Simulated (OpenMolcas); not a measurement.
# C6H12O (3-hexanone): a chain of runs

We compute a single-point energy (HF/ANO-RCC-MB), then the excited states (CASSCF(2,2)/ANO-RCC-VDZ), then the excited states (CASPT2(2,2)/ANO-RCC-VDZ) of C6H12O (3-hexanone). 

Program for the calculation: OpenMolcas 26.06.

## 1. The molecule

C6H12O: 19 atoms, total charge 0, spin state singlet. As SMILES, `CCCC(=O)CC`. Geometry: relaxed at GFN2-xTB. This is one conformer, not always the lowest.

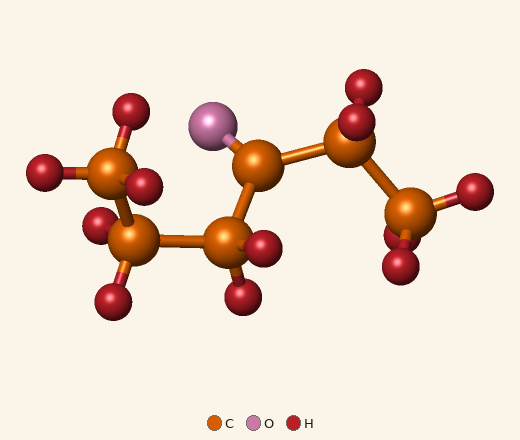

Viewed from a chosen angle; carbon orange, oxygen pink, hydrogen red.

## 2. A single-point energy at HF/ANO-RCC-MB (DKH2) (run 1)

Input file mol.xyz:

```xyz
19

C     -0.812050    -2.393370     0.594970
C      0.532940    -1.911160     0.065840
C      0.664850    -0.392390     0.178500
C     -0.226290     0.335030    -0.807790
O     -0.568850    -0.149380    -1.856700
C     -0.656960     1.727490    -0.391000
C      0.520490     2.644300    -0.066050
H     -1.622990    -1.944550     0.026330
H     -0.889980    -3.474130     0.506630
H     -0.932480    -2.124950     1.643250
H      1.340360    -2.386940     0.626330
H      0.631180    -2.193180    -0.983420
H      1.692060    -0.097560    -0.055360
H      0.444160    -0.063500     1.195020
H     -1.299020     1.630210     0.488360
H     -1.249190     2.157040    -1.201100
H      0.156970     3.640860     0.173000
H      1.087280     2.275600     0.784640
H      1.187540     2.720590    -0.921450
```

Input file step1.input:

```
&GATEWAY
  Coord
  mol.xyz
  Basis
  ANO-RCC-MB
  Group
  NoSym

&SEWARD

&SCF
  PrOrbitals
  1 1
```

Run with:

```console
$ export MOLCAS_MEM=1860
$ pymolcas step1.input > step1.log
```

The log of the run:

```text
--- Start Module: gateway ---
[...]
--- Stop Module: gateway /rc=_RC_ALL_IS_WELL_ ---
--- Start Module: seward ---
[...]
      Basis functions           47
--- Stop Module: seward /rc=_RC_ALL_IS_WELL_ ---
[...]
--- Start Module: scf ---
[...]
       Convergence after  11 Iterations
[...]
::    Total SCF energy                               -308.8478085929
[...]
      Total spin, S                                     0.0000000000
[...]
      Total electronic charge=   56.000000
      Total            charge=   -0.000000
[...]
      Dipole Moment (debye):
      Origin of the operator (angstrom)=   -0.0827   -0.0213   -0.3248
                   X=  9.2043E-01               Y=  1.1256E+00               Z=  2.4158E+00           Total=  2.8196E+00
      Quadrupole Moment (debye*angstrom):
[...]
--- Stop Module: scf /rc=_RC_ALL_IS_WELL_ ---
[...]
```

Run time: 9 s. Hardware: 1 thread of Arm Neoverse V2, shared host; peak memory 0.41 GiB.

## 3. The excited states at CASSCF(2,2)/ANO-RCC-VDZ (DKH2, RICD fitting, 3 states averaged) (run 2)

mol.xyz is that of step 2.

Input file step2.input:

```
>>> EXPORT MOLCAS_PRINT=2
&GATEWAY
Coord = mol.xyz
Basis = ANO-RCC-MB
Group = NoSym
&SEWARD
&RASSCF
FileOrb = $CurrDir/step1.ScfOrb
Spin = 1
Nactel = 2 0 0
Inactive = 27
Ras2 = 2
CIRoot = 3 3 1
OrbListing = Nothing
>>> COPY $Project.RunFile RUNFIL1
>>> COPY $Project.RasOrb INPORB
&GATEWAY
Coord = mol.xyz
Basis = ANO-RCC-VDZ
Group = NoSym
RICD
&SEWARD
>>> COPY $Project.RunFile RUNFIL2
&EXPBAS
&RASSCF
FileOrb = $Project.ExpOrb
Spin = 1
Nactel = 2 0 0
Inactive = 27
Ras2 = 2
CIRoot = 3 3 1
OrbListing = Nothing
```

Run with:

```console
$ export MOLCAS_MEM=1860
$ pymolcas step2.input > step2.log
```

The log of the run:

```text
--- Start Module: gateway ---
[...]
--- Stop Module: gateway /rc=_RC_ALL_IS_WELL_ ---
[...]
      Basis functions           47
[...]
      Number of active orbitals                  2
[...]
      Spin quantum number                      0.0
[...]
      Active orbitals                            2
[...]
      Number of CSFs                             3
[...]
      Number of root(s) required                 3
[...]
      Convergence after 12 iterations
[...]
      printout of CI-coefficients larger than  0.05 for root  1
      energy=    -308.835021
      conf/sym  11     Coeff  Weight
             1  20   0.48287 0.23316
             2  ud  -0.72931 0.53189
             3  02   0.48472 0.23495
[...]
      Natural orbitals and occupation numbers for root  1
      sym 1:   0.002036   1.997964
      Natural orbitals and occupation numbers for root  2
      sym 1:   1.003127   0.996873
      Natural orbitals and occupation numbers for root  3
      sym 1:   0.002036   1.997964
      ************************************************************************************************************************
      *                                                    Final results                                                     *
[...]
::    RASSCF root number  1 Total energy:   -308.83502144
::    RASSCF root number  2 Total energy:   -308.68380668
::    RASSCF root number  3 Total energy:   -308.38447008
[...]
      Basis functions           87
[...]
--- Start Module: expbas ---
[...]
--- Stop Module: expbas /rc=_RC_ALL_IS_WELL_ ---
--- Start Module: rasscf ---
[...]
      Convergence after 12 iterations
[...]
      Natural orbitals and occupation numbers for root  1
      sym 1:   0.001282   1.998718
      Natural orbitals and occupation numbers for root  2
      sym 1:   1.002598   0.997402
      Natural orbitals and occupation numbers for root  3
      sym 1:   1.998718   0.001282
      ************************************************************************************************************************
      *                                                    Final results                                                     *
[...]
::    RASSCF root number  1 Total energy:   -309.12110685
::    RASSCF root number  2 Total energy:   -308.96101153
::    RASSCF root number  3 Total energy:   -308.68663091
[...]
      Total electronic charge=   56.000000
      Total            charge=   -0.000000
[...]
      Dipole Moment (debye):
      Origin of the operator (angstrom)=   -0.0827   -0.0213   -0.3248
                   X=  1.9928E-01               Y=  2.3894E-01               Z=  6.7756E-01           Total=  7.4558E-01
      Quadrupole Moment (debye*angstrom):
[...]
```

Run time: 15 s. Hardware: 1 thread of Arm Neoverse V2, shared host; peak memory 0.41 GiB.

The roots found:

```csv
excited state,energy (eV)
1,4.356
2,11.823
```

## 4. The vertical excitations at CASPT2(2,2)/ANO-RCC-VDZ (DKH2, RICD fitting, ipea shift 0.25 Eh, pt2 variant MS, 3 states averaged) (run 3)

mol.xyz is that of step 3.

Input file step3.input:

```
* C6H12O CASPT2
&GATEWAY
Coord
mol.xyz
Basis
ANO-RCC-VDZ
Group
NoSym
RICD
&SEWARD
&RASSCF
FileOrb
$CurrDir/step2.RasOrb
Spin
1
Nactel
2 0 0
Inactive
27
Ras2
2
CIRoot
3 3 1
OrbListing
Nothing
&CASPT2
Multistate
all
Imaginary
0.2
&RASSI
NrOfJobIphs
1 all
IphNames
JOBMIX
EJob
```

Run with:

```console
$ export MOLCAS_MEM=1860
$ pymolcas step3.input > step3.log
```

The log of the run:

```text
--- Start Module: gateway ---
[...]
--- Stop Module: gateway /rc=_RC_ALL_IS_WELL_ ---
[...]
      Basis functions           87
[...]
      Number of active orbitals                  2
[...]
      Spin quantum number                      0.0
[...]
      Active orbitals                            2
[...]
      Number of CSFs                             3
[...]
      Number of root(s) required                 3
[...]
      Convergence after  4 iterations
[...]
      printout of CI-coefficients larger than  0.05 for root  1
      energy=    -309.121106
      conf/sym  11     Coeff  Weight
             2  ud   0.09924 0.00985
             3  02   0.99485 0.98973
[...]
      Natural orbitals and occupation numbers for root  1
      sym 1:   0.001282   1.998718
      Natural orbitals and occupation numbers for root  2
      sym 1:   0.997383   1.002617
      Natural orbitals and occupation numbers for root  3
      sym 1:   1.998718   0.001282
      ************************************************************************************************************************
      *                                                    Final results                                                     *
[...]
::    RASSCF root number  1 Total energy:   -309.12110628
::    RASSCF root number  2 Total energy:   -308.96101171
[...]
      Total electronic charge=   56.000000
      Total            charge=   -0.000000
[...]
      Dipole Moment (debye):
      Origin of the operator (angstrom)=   -0.0827   -0.0213   -0.3248
                   X=  1.9926E-01               Y=  2.3893E-01               Z=  6.7754E-01           Total=  7.4555E-01
      Quadrupole Moment (debye*angstrom):
[...]
--- Start Module: caspt2 ---
[...]
::    MS-CASPT2 Root  3     Total energy:   -309.36745546
[...]
--- Stop Module: caspt2 /rc=_RC_ALL_IS_WELL_ ---
[...]
--- Start Module: rassi ---
[...]
::    RASSI State    1     Total energy:    -309.79978147420388
::    RASSI State    2     Total energy:    -309.64836858261731
::    RASSI State    3     Total energy:    -309.36745545545614
[...]
  SPIN-FREE ENERGIES:
  (Shifted by EMIN (a.u.) =       -309.7997814742)
 SF State       Relative EMIN(au)   Rel lowest level(eV)    D:o, cm**(-1)
     1             0.0000000000        0.0000000000              0.0000
     2             0.1514128916        4.1201546756          33231.2886
     3             0.4323260187       11.7641902803          94884.5936
[...]
--- Stop Module: rassi /rc=_RC_ALL_IS_WELL_ ---
[...]
```

It took 7.2 s on 1 thread of Arm Neoverse V2, shared host; peak memory 0.082 GiB.

The roots found:

| excited state | energy (eV) | strength |
| --- | --- | --- |
| 1 | 4.120 | 0.0000 |
| 2 | 11.764 | 0.0000 |

## 5. Summary of results

```
                                                                         quantity          value
                                               run 1, HF/ANO-RCC-MB: total energy  -308.84781 Eh
                                              run 1, HF/ANO-RCC-MB: dipole moment         2.82 D
                                                run 1, HF/ANO-RCC-MB: HOMO energy      -12.15 eV
                                                run 1, HF/ANO-RCC-MB: LUMO energy        4.11 eV
                                              run 1, HF/ANO-RCC-MB: HOMO–LUMO gap       16.26 eV
                  run 2, CASSCF(2,2)/ANO-RCC-VDZ: energy of the lowest of 3 roots  -309.12111 Eh
                   run 2, CASSCF(2,2)/ANO-RCC-VDZ: dipole moment (CASSCF density)         3.99 D
run 2, CASSCF(2,2)/ANO-RCC-VDZ: lowest excitation energy within this active space        4.36 eV
                  run 3, CASPT2(2,2)/ANO-RCC-VDZ: energy of the lowest of 3 roots  -309.79978 Eh
                   run 3, CASPT2(2,2)/ANO-RCC-VDZ: dipole moment (CASSCF density)         3.99 D
run 3, CASPT2(2,2)/ANO-RCC-VDZ: lowest excitation energy within this active space        4.12 eV
```

In words: The orbitals (run 2, CASSCF(2,2)/ANO-RCC-VDZ) are averaged over several states, so each root lies above its own optimum (it can stand above Hartree-Fock), and forces and dipoles share that bias. The orbitals (run 3, CASPT2(2,2)/ANO-RCC-VDZ) are averaged over several states, so each root lies above its own optimum (it can stand above Hartree-Fock), and forces and dipoles share that bias.
